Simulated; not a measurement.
# Run report: BH$_{2}$ClOF$_{2}$, molecular dynamics (part 3 of 5)

The same run, continued: BH$_{2}$ClOF$_{2}$; RKS r2SCAN-D4/def2-SVP. It belongs to a series of runs on one base structure; here: dynamics from the highest image of the converged band.

Geometry of the input (Å):
```
B  0.0522  -0.3034  -0.0591
Cl -0.0394  0.1780  2.1025
F  1.1725  0.2338  -0.5087
F  -1.1180  0.0281  -0.5990
O  0.1572  -1.7259  0.3617
H  -0.6642  -2.2008  0.1538
H  0.0891  -1.2394  1.5094
```

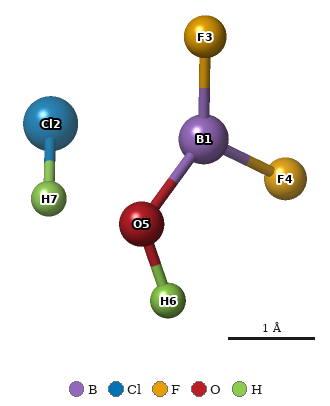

**Figure 1.** The geometry at step 51 of the log (ball-and-stick view, seen at a tilt; atoms are numbered from 1 in the order of the input).

Trajectory as extended XYZ, continued
```
7
Properties=species:S:1:pos:R:3:forces:R:3 step=16 time_fs=8.0 energy=-20701.70192 temperature=113.6
B     0.0804   -0.2963   -0.0499   -2.0955  -0.9371  -0.2179
Cl   -0.0386    0.1955    2.1087    0.1714  -0.7653  -0.3320
F     1.1814    0.2398   -0.4968    0.4698   0.2180  -0.1461
F    -1.1395    0.0222   -0.6000    1.3856  -0.1825   0.5785
O     0.1506   -1.7673    0.3264    0.2141   1.0735   0.5382
H    -0.6945   -2.2055    0.1235    0.0673   0.1440   0.0537
H     0.1332   -1.2714    1.5769   -0.2126   0.4494  -0.4744
7
Properties=species:S:1:pos:R:3:forces:R:3 step=18 time_fs=9.0 energy=-20701.72400 temperature=147.5
B     0.0747   -0.2992   -0.0488   -1.5979  -0.7719  -0.3879
Cl   -0.0383    0.1968    2.1092    0.1552  -0.7248  -0.3493
F     1.1842    0.2414   -0.4959    0.1304   0.0586  -0.0120
F    -1.1393    0.0211   -0.5990    1.2766  -0.1648   0.5478
O     0.1504   -1.7702    0.3235    0.2513   1.1976   0.4894
H    -0.6968   -2.2001    0.1203   -0.0104   0.0701   0.0558
H     0.1312   -1.2542    1.5621   -0.2051   0.3352  -0.3437
7
Properties=species:S:1:pos:R:3:forces:R:3 step=20 time_fs=10.0 energy=-20701.74324 temperature=177.2
B     0.0677   -0.3028   -0.0481   -1.0053  -0.5808  -0.5598
Cl   -0.0380    0.1980    2.1096    0.1311  -0.6589  -0.3549
F     1.1871    0.2429   -0.4950   -0.2359  -0.1132   0.1289
F    -1.1384    0.0199   -0.5976    1.1116  -0.1367   0.4941
O     0.1503   -1.7725    0.3208    0.2637   1.2940   0.4168
H    -0.6993   -2.1940    0.1177   -0.0777  -0.0039   0.0600
H     0.1272   -1.2339    1.5441   -0.1874   0.1995  -0.1850
7
Properties=species:S:1:pos:R:3:forces:R:3 step=22 time_fs=11.0 energy=-20701.75378 temperature=193.4
B     0.0598   -0.3069   -0.0478   -0.3616  -0.3858  -0.7166
Cl   -0.0376    0.1990    2.1098    0.1008  -0.5736  -0.3465
F     1.1899    0.2445   -0.4941   -0.5963  -0.2816   0.2627
F    -1.1370    0.0186   -0.5961    0.8966  -0.0967   0.4177
O     0.1504   -1.7739    0.3184    0.2172   1.3393   0.3181
H    -0.7024   -2.1879    0.1157   -0.0959  -0.0565   0.0734
H     0.1215   -1.2116    1.5243   -0.1607   0.0549  -0.0088
7
Properties=species:S:1:pos:R:3:forces:R:3 step=24 time_fs=12.0 energy=-20701.75287 temperature=192.0
B     0.0516   -0.3114   -0.0482    0.2919  -0.2064  -0.8451
Cl   -0.0372    0.1998    2.1100    0.0666  -0.4766  -0.3227
F     1.1924    0.2458   -0.4930   -0.9240  -0.4340   0.3787
F    -1.1351    0.0173   -0.5943    0.6405  -0.0443   0.3203
O     0.1507   -1.7745    0.3162    0.1025   1.3255   0.1985
H    -0.7064   -2.1824    0.1144   -0.0508  -0.0792   0.0973
H     0.1142   -1.1889    1.5044   -0.1267  -0.0849   0.1730
7
Properties=species:S:1:pos:R:3:forces:R:3 step=26 time_fs=13.0 energy=-20701.74127 temperature=174.2
B     0.0436   -0.3161   -0.0493    0.9214  -0.0567  -0.9371
Cl   -0.0368    0.2005    2.1101    0.0309  -0.3770  -0.2841
F     1.1944    0.2470   -0.4917   -1.2021  -0.5629   0.4705
F    -1.1329    0.0159   -0.5923    0.3552   0.0200   0.2057
O     0.1510   -1.7744    0.3141   -0.0568   1.2633   0.0719
H    -0.7109   -2.1776    0.1140    0.0390  -0.0796   0.1255
H     0.1057   -1.1669    1.4862   -0.0876  -0.2071   0.3476
7
Properties=species:S:1:pos:R:3:forces:R:3 step=28 time_fs=14.0 energy=-20701.72311 temperature=146.2
B     0.0364   -0.3208   -0.0513    1.4957   0.0537  -0.9895
Cl   -0.0364    0.2011    2.1101   -0.0038  -0.2832  -0.2321
F     1.1958    0.2479   -0.4902   -1.4197  -0.6637   0.5349
F    -1.1305    0.0146   -0.5903    0.0566   0.0939   0.0801
O     0.1512   -1.7734    0.3120   -0.2153   1.1751  -0.0435
H    -0.7150   -2.1736    0.1149    0.1326  -0.0750   0.1471
H     0.0964   -1.1469    1.4713   -0.0460  -0.3007   0.5030
7
Properties=species:S:1:pos:R:3:forces:R:3 step=30 time_fs=15.0 energy=-20701.70497 temperature=118.3
B     0.0306   -0.3255   -0.0541    1.9832   0.1196  -1.0042
Cl   -0.0360    0.2016    2.1101   -0.0356  -0.2022  -0.1689
F     1.1965    0.2484   -0.4884   -1.5704  -0.7339   0.5709
F    -1.1281    0.0132   -0.5882   -0.2343   0.1731  -0.0473
O     0.1514   -1.7718    0.3099   -0.3279   1.0834  -0.1317
H    -0.7179   -2.1702    0.1171    0.1891  -0.0818   0.1523
H     0.0867   -1.1297    1.4612   -0.0041  -0.3582   0.6288
7
Properties=species:S:1:pos:R:3:forces:R:3 step=32 time_fs=16.0 energy=-20701.69397 temperature=101.5
B     0.0265   -0.3301   -0.0578    2.3534   0.1391  -0.9871
Cl   -0.0356    0.2020    2.1100   -0.0630  -0.1379  -0.0957
F     1.1964    0.2486   -0.4864   -1.6502  -0.7719   0.5787
F    -1.1258    0.0120   -0.5861   -0.4943   0.2515  -0.1657
O     0.1513   -1.7695    0.3077   -0.3679   1.0018  -0.1842
H    -0.7190   -2.1677    0.1207    0.1860  -0.1073   0.1367
H     0.0769   -1.1160    1.4570    0.0361  -0.3753   0.7174
7
Properties=species:S:1:pos:R:3:forces:R:3 step=34 time_fs=17.0 energy=-20701.69568 temperature=104.2
B     0.0245   -0.3345   -0.0624    2.5777   0.1133  -0.9469
Cl   -0.0352    0.2025    2.1099   -0.0853  -0.0914  -0.0131
F     1.1955    0.2484   -0.4840   -1.6563  -0.7764   0.5592
F    -1.1237    0.0110   -0.5841   -0.7009   0.3228  -0.2644
O     0.1510   -1.7666    0.3055   -0.3361   0.9301  -0.2026
H    -0.7184   -2.1662    0.1257    0.1280  -0.1467   0.1027
H     0.0674   -1.1058    1.4598    0.0729  -0.3517   0.7649
7
Properties=species:S:1:pos:R:3:forces:R:3 step=36 time_fs=18.0 energy=-20701.71277 temperature=130.6
B     0.0248   -0.3389   -0.0679    2.6316   0.0440  -0.8929
Cl   -0.0348    0.2029    2.1098   -0.1021  -0.0607   0.0799
F     1.1937    0.2477   -0.4814   -1.5858  -0.7457   0.5135
F    -1.1220    0.0100   -0.5822   -0.8352   0.3812  -0.3347
O     0.1505   -1.7632    0.3031   -0.2586   0.8558  -0.1966
H    -0.7165   -2.1661    0.1316    0.0452  -0.1840   0.0584
H     0.0587   -1.0990    1.4698    0.1050  -0.2906   0.7724
7
Properties=species:S:1:pos:R:3:forces:R:3 step=38 time_fs=19.0 energy=-20701.74465 temperature=179.8
B     0.0275   -0.3432   -0.0741    2.4988  -0.0663  -0.8334
Cl   -0.0345    0.2032    2.1097   -0.1137  -0.0412   0.1846
F     1.1911    0.2467   -0.4785   -1.4357  -0.6773   0.4424
F    -1.1208    0.0093   -0.5806   -0.8857   0.4227  -0.3717
O     0.1499   -1.7592    0.3005   -0.1746   0.7588  -0.1808
H    -0.7142   -2.1678    0.1381   -0.0202  -0.1980   0.0135
H     0.0509   -1.0949    1.4872    0.1310  -0.1986   0.7454
7
Properties=species:S:1:pos:R:3:forces:R:3 step=40 time_fs=20.0 energy=-20701.78773 temperature=246.3
B     0.0324   -0.3476   -0.0811    2.1755  -0.2156  -0.7731
Cl   -0.0342    0.2036    2.1096   -0.1208  -0.0255   0.3031
F     1.1878    0.2454   -0.4754   -1.2036  -0.5684   0.3469
F    -1.1199    0.0088   -0.5791   -0.8505   0.4457  -0.3757
O     0.1492   -1.7548    0.2979   -0.1163   0.6223  -0.1688
H    -0.7120   -2.1713    0.1448   -0.0344  -0.1722  -0.0247
H     0.0444   -1.0927    1.5117    0.1501  -0.0865   0.6923
7
Properties=species:S:1:pos:R:3:forces:R:3 step=42 time_fs=21.0 energy=-20701.83604 temperature=320.9
B     0.0392   -0.3521   -0.0888    1.6730  -0.4017  -0.7131
Cl   -0.0339    0.2040    2.1097   -0.1242  -0.0030   0.4373
F     1.1838    0.2438   -0.4721   -0.8895  -0.4166   0.2285
F    -1.1195    0.0085   -0.5777   -0.7385   0.4513  -0.3519
O     0.1483   -1.7500    0.2952   -0.0903   0.4435  -0.1689
H    -0.7102   -2.1765    0.1512    0.0079  -0.1040  -0.0544
H     0.0393   -1.0913    1.5428    0.1617   0.0306   0.6226
7
Properties=species:S:1:pos:R:3:forces:R:3 step=44 time_fs=22.0 energy=-20701.88275 temperature=393.1
B     0.0475   -0.3571   -0.0972    1.0188  -0.6210  -0.6515
Cl   -0.0337    0.2043    2.1098   -0.1255   0.0403   0.5880
F     1.1795    0.2420   -0.4686   -0.4981  -0.2217   0.0905
F    -1.1195    0.0084   -0.5766   -0.5674   0.4424  -0.3091
O     0.1475   -1.7449    0.2924   -0.0739   0.2370  -0.1833
H    -0.7083   -2.1826    0.1570    0.0800  -0.0092  -0.0787
H     0.0358   -1.0897    1.5799    0.1661   0.1321   0.5440
7
Properties=species:S:1:pos:R:3:forces:R:3 step=46 time_fs=23.0 energy=-20701.92220 temperature=454.0
B     0.0567   -0.3626   -0.1061    0.2573  -0.8640  -0.5854
Cl   -0.0335    0.2047    2.1101   -0.1263   0.1220   0.7548
F     1.1749    0.2400   -0.4652   -0.0432   0.0121  -0.0616
F    -1.1198    0.0086   -0.5756   -0.3607   0.4229  -0.2578
O     0.1466   -1.7397    0.2894   -0.0299   0.0286  -0.2091
H    -0.7056   -2.1888    0.1622    0.1380   0.0850  -0.1021
H     0.0338   -1.0868    1.6222    0.1647   0.1934   0.4612
7
Properties=species:S:1:pos:R:3:forces:R:3 step=48 time_fs=24.0 energy=-20701.95127 temperature=499.0
B     0.0661   -0.3688   -0.1155   -0.5523  -1.1111  -0.5141
Cl   -0.0333    0.2051    2.1107   -0.1285   0.2600   0.9335
F     1.1702    0.2381   -0.4618    0.4495   0.2734  -0.2189
F    -1.1202    0.0090   -0.5748   -0.1434   0.3961  -0.2081
O     0.1456   -1.7345    0.2863    0.0707  -0.1580  -0.2409
H    -0.7016   -2.1943    0.1663    0.1440   0.1513  -0.1272
H     0.0335   -1.0821    1.6689    0.1600   0.1884   0.3757
7
Properties=species:S:1:pos:R:3:forces:R:3 step=51 time_fs=25.5 energy=-20701.97536 temperature=536.4
B     0.0791   -0.3801   -0.1305   -1.6961  -1.4099  -0.4058
Cl   -0.0331    0.2059    2.1119   -0.1389   0.5929   1.2012
F     1.1637    0.2355   -0.4568    1.1649   0.6673  -0.4367
F    -1.1210    0.0099   -0.5737    0.1535   0.3468  -0.1541
O     0.1443   -1.7269    0.2815    0.3306  -0.3865  -0.2861
H    -0.6932   -2.1997    0.1702    0.0322   0.1678  -0.1651
H     0.0358   -1.0720    1.7454    0.1537   0.0217   0.2467
7
Properties=species:S:1:pos:R:3:forces:R:3 step=53 time_fs=26.5 energy=-20701.98267 temperature=547.8
B     0.0860   -0.3892   -0.1409   -2.2993  -1.4894  -0.3460
Cl   -0.0330    0.2066    2.1132   -0.1514   0.8752   1.3539
F     1.1601    0.2341   -0.4538    1.5476   0.8852  -0.5490
F    -1.1214    0.0108   -0.5731    0.3084   0.3085  -0.1390
O     0.1437   -1.7220    0.2780    0.5302  -0.5346  -0.3054
H    -0.6871   -2.2013    0.1708   -0.0892   0.1331  -0.1838
H     0.0392   -1.0648    1.7996    0.1536  -0.1780   0.1694
7
Properties=species:S:1:pos:R:3:forces:R:3 step=55 time_fs=27.5 energy=-20701.98991 temperature=559.2
B     0.0908   -0.3996   -0.1517   -2.6964  -1.4158  -0.3094
Cl   -0.0330    0.2075    2.1148   -0.1664   1.1372   1.4612
F     1.1573    0.2332   -0.4511    1.7943   1.0283  -0.6212
F    -1.1217    0.0118   -0.5726    0.4170   0.2658  -0.1426
O     0.1434   -1.7176    0.2744    0.6879  -0.7252  -0.3115
H    -0.6819   -2.2016    0.1697   -0.1926   0.0903  -0.1905
H     0.0440   -1.0593    1.8554    0.1563  -0.3806   0.1140
7
Properties=species:S:1:pos:R:3:forces:R:3 step=57 time_fs=28.5 energy=-20702.00426 temperature=581.5
B     0.0933   -0.4112   -0.1627   -2.8458  -1.1580  -0.3045
Cl   -0.0330    0.2087    2.1168   -0.1783   1.2862   1.5105
F     1.1554    0.2328   -0.4487    1.8707   1.0709  -0.6485
F    -1.1218    0.0129   -0.5721    0.4743   0.2198  -0.1646
O     0.1435   -1.7135    0.2705    0.7548  -0.9949  -0.3048
H    -0.6784   -2.2010    0.1668   -0.2326   0.0665  -0.1803
H     0.0504   -1.0574    1.9123    0.1569  -0.4905   0.0922
7
Properties=species:S:1:pos:R:3:forces:R:3 step=59 time_fs=29.5 energy=-20702.02900 temperature=619.7
B     0.0933   -0.4239   -0.1740   -2.7393  -0.7178  -0.3314
Cl   -0.0331    0.2103    2.1192   -0.1805   1.2466   1.5089
F     1.1544    0.2330   -0.4466    1.7705   1.0038  -0.6345
F    -1.1216    0.0142   -0.5717    0.4791   0.1729  -0.2032
O     0.1441   -1.7101    0.2665    0.7147  -1.3496  -0.2869
H    -0.6771   -2.1998    0.1622   -0.1936   0.0726  -0.1523
H     0.0582   -1.0600    1.9701    0.1490  -0.4286   0.0995
7
Properties=species:S:1:pos:R:3:forces:R:3 step=61 time_fs=30.5 energy=-20702.05987 temperature=667.2
B     0.0908   -0.4372   -0.1857   -2.4033  -0.1340  -0.3798
Cl   -0.0332    0.2123    2.1221   -0.1685   1.0123   1.4822
F     1.1543    0.2337   -0.4448    1.5172   0.8381  -0.5905
F    -1.1212    0.0155   -0.5714    0.4326   0.1295  -0.2559
O     0.1450   -1.7074    0.2623    0.5939  -1.7554  -0.2622
H    -0.6777   -2.1979    0.1561   -0.0996   0.0952  -0.1098
H     0.0675   -1.0667    2.0288    0.1277  -0.1857   0.1161
7
Properties=species:S:1:pos:R:3:forces:R:3 step=63 time_fs=31.5 energy=-20702.08795 temperature=710.4
B     0.0862   -0.4506   -0.1976   -1.8887   0.5235  -0.4295
Cl   -0.0333    0.2145    2.1253   -0.1436   0.6567   1.4586
F     1.1550    0.2348   -0.4433    1.1555   0.6000  -0.5316
F    -1.1206    0.0169   -0.5713    0.3377   0.0947  -0.3199
O     0.1464   -1.7059    0.2580    0.4448  -2.1475  -0.2359
H    -0.6791   -2.1951    0.1490    0.0003   0.1058  -0.0594
H     0.0780   -1.0750    2.0887    0.0940   0.1668   0.1178
7
Properties=species:S:1:pos:R:3:forces:R:3 step=65 time_fs=32.5 energy=-20702.10699 temperature=739.9
B     0.0799   -0.4636   -0.2099   -1.2559   1.1683  -0.4547
Cl   -0.0335    0.2168    2.1289   -0.1124   0.2904   1.4522
F     1.1562    0.2362   -0.4421    0.7375   0.3232  -0.4728
F    -1.1198    0.0184   -0.5713    0.1996   0.0733  -0.3924
O     0.1480   -1.7056    0.2535    0.3175  -2.4528  -0.2154
H    -0.6806   -2.1913    0.1413    0.0595   0.0786  -0.0081
H     0.0893   -1.0818    2.1496    0.0541   0.5189   0.0912
7
Properties=species:S:1:pos:R:3:forces:R:3 step=67 time_fs=33.5 energy=-20702.11742 temperature=756.1
B     0.0725   -0.4755   -0.2227   -0.5648   1.7133  -0.4306
Cl   -0.0337    0.2193    2.1330   -0.0836   0.0100   1.4591
F     1.1579    0.2377   -0.4412    0.3117   0.0413  -0.4249
F    -1.1189    0.0199   -0.5715    0.0257   0.0693  -0.4704
O     0.1498   -1.7068    0.2488    0.2377  -2.6146  -0.2122
H    -0.6816   -2.1868    0.1336    0.0561   0.0048   0.0388
H     0.1012   -1.0837    2.2115    0.0172   0.7759   0.0403
7
Properties=species:S:1:pos:R:3:forces:R:3 step=69 time_fs=34.5 energy=-20702.12409 temperature=766.6
B     0.0645   -0.4859   -0.2358    0.1336   2.0899  -0.3393
Cl   -0.0340    0.2218    2.1374   -0.0655  -0.1255   1.4635
F     1.1596    0.2393   -0.4404   -0.0849  -0.2193  -0.3940
F    -1.1179    0.0214   -0.5719   -0.1742   0.0843  -0.5506
O     0.1517   -1.7095    0.2441    0.1987  -2.6078  -0.2382
H    -0.6821   -2.1823    0.1261    0.0009  -0.1021   0.0792
H     0.1133   -1.0782    2.2737   -0.0087   0.8804  -0.0204
7
Properties=species:S:1:pos:R:3:forces:R:3 step=71 time_fs=35.5 energy=-20702.13147 temperature=778.0
B     0.0567   -0.4944   -0.2492    0.7975   2.2604  -0.1747
Cl   -0.0342    0.2242    2.1422   -0.0641  -0.0957   1.4463
F     1.1614    0.2408   -0.4399   -0.4291  -0.4416  -0.3817
F    -1.1171    0.0230   -0.5727   -0.3865   0.1170  -0.6288
O     0.1538   -1.7139    0.2392    0.1671  -2.4439  -0.3052
H    -0.6826   -2.1787    0.1195   -0.0678  -0.2113   0.1142
H     0.1253   -1.0644    2.3357   -0.0170   0.8152  -0.0701
7
Properties=species:S:1:pos:R:3:forces:R:3 step=73 time_fs=36.5 energy=-20702.14074 temperature=792.3
B     0.0496   -0.5010   -0.2628    1.3898   2.2215   0.0559
Cl   -0.0345    0.2266    2.1474   -0.0832   0.0856   1.3916
F     1.1629    0.2420   -0.4395   -0.7081  -0.6169  -0.3859
F    -1.1165    0.0246   -0.5737   -0.5935   0.1618  -0.7001
O     0.1560   -1.7197    0.2341    0.1020  -2.1606  -0.4192
H    -0.6837   -2.1771    0.1139   -0.1027  -0.2886   0.1466
H     0.1371   -1.0429    2.3970   -0.0043   0.5972  -0.0889
7
Properties=species:S:1:pos:R:3:forces:R:3 step=75 time_fs=37.5 energy=-20702.15022 temperature=807.0
B     0.0438   -0.5055   -0.2763    1.8764   2.0004   0.3334
Cl   -0.0348    0.2290    2.1530   -0.1205   0.3666   1.2920
F     1.1641    0.2430   -0.4394   -0.9170  -0.7428  -0.4029
F    -1.1162    0.0263   -0.5751   -0.7734   0.2099  -0.7585
O     0.1582   -1.7268    0.2288   -0.0191  -1.8013  -0.5737
H    -0.6857   -2.1783    0.1098   -0.0739  -0.3122   0.1773
H     0.1490   -1.0157    2.4576    0.0275   0.2794  -0.0676
7
Properties=species:S:1:pos:R:3:forces:R:3 step=77 time_fs=38.5 energy=-20702.15838 temperature=819.7
B     0.0396   -0.5083   -0.2895    2.2256   1.6454   0.6320
Cl   -0.0351    0.2316    2.1590   -0.1665   0.6589   1.1594
F     1.1648    0.2436   -0.4394   -1.0544  -0.8209  -0.4283
F    -1.1162    0.0282   -0.5769   -0.9030   0.2492  -0.7986
O     0.1604   -1.7350    0.2231   -0.1832  -1.4012  -0.7538
H    -0.6884   -2.1824    0.1073    0.0127  -0.2832   0.2029
H     0.1610   -0.9859    2.5175    0.0688  -0.0482  -0.0137
7
Properties=species:S:1:pos:R:3:forces:R:3 step=79 time_fs=39.5 energy=-20702.16680 temperature=832.8
B     0.0374   -0.5096   -0.3022    2.4100   1.2118   0.9253
Cl   -0.0355    0.2343    2.1653   -0.2040   0.8551   1.0291
F     1.1650    0.2437   -0.4397   -1.1210  -0.8540  -0.4582
F    -1.1168    0.0301   -0.5791   -0.9602   0.2673  -0.8158
O     0.1625   -1.7440    0.2169   -0.3457  -0.9814  -0.9388
H    -0.6910   -2.1892    0.1068    0.1186  -0.2220   0.2170
H     0.1738   -0.9565    2.5773    0.1022  -0.2769   0.0414
7
Properties=species:S:1:pos:R:3:forces:R:3 step=81 time_fs=40.5 energy=-20702.17883 temperature=851.5
B     0.0373   -0.5099   -0.3140    2.4107   0.7509   1.1902
Cl   -0.0360    0.2372    2.1718   -0.2140   0.8744   0.9471
F     1.1646    0.2434   -0.4402   -1.1175  -0.8454  -0.4890
F    -1.1178    0.0322   -0.5817   -0.9293   0.2539  -0.8078
O     0.1644   -1.7536    0.2102   -0.4537  -0.5521  -1.1069
H    -0.6925   -2.1982    0.1083    0.1949  -0.1557   0.2137
H     0.1875   -0.9296    2.6374    0.1089  -0.3260   0.0526
7
Properties=species:S:1:pos:R:3:forces:R:3 step=83 time_fs=41.5 energy=-20702.19504 temperature=876.4
B     0.0394   -0.5094   -0.3248    2.2219   0.3010   1.4102
Cl   -0.0365    0.2404    2.1786   -0.1869   0.7094   0.9442
F     1.1637    0.2427   -0.4409   -1.0458  -0.7984  -0.5178
F    -1.1192    0.0344   -0.5847   -0.8046   0.2037  -0.7744
O     0.1660   -1.7636    0.2029   -0.4707  -0.1220  -1.2432
H    -0.6921   -2.2086    0.1119    0.2068  -0.1051   0.1915
H     0.2022   -0.9057    2.6980    0.0793  -0.1886  -0.0105
7
Properties=species:S:1:pos:R:3:forces:R:3 step=85 time_fs=42.5 energy=-20702.21144 temperature=901.7
B     0.0434   -0.5087   -0.3343    1.8543  -0.1144   1.5757
Cl   -0.0370    0.2438    2.1857   -0.1292   0.4301   1.0146
F     1.1622    0.2416   -0.4420   -0.9089  -0.7159  -0.5423
F    -1.1211    0.0367   -0.5881   -0.5929   0.1179  -0.7182
O     0.1673   -1.7736    0.1947   -0.3916   0.2946  -1.3413
H    -0.6898   -2.2200    0.1173    0.1485  -0.0765   0.1540
H     0.2177   -0.8835    2.7585    0.0198   0.0644  -0.1425
```

Time and hardware: the r2SCAN-D4/def2-SVP dynamics run behind this (7 atoms in its input) took 6.7 min of wall time on 2 threads of Intel Xeon Platinum 8259CL (Skylake/Cascade Lake), with a peak memory of 0.16 GiB. The command was `dft run input.yaml --threads 2 --pin off --max-ram 3072MiB --backend cpu --events-out ev --progress --plain --runs-dir out`. The host was shared, so the time is rough. The program was a development build.
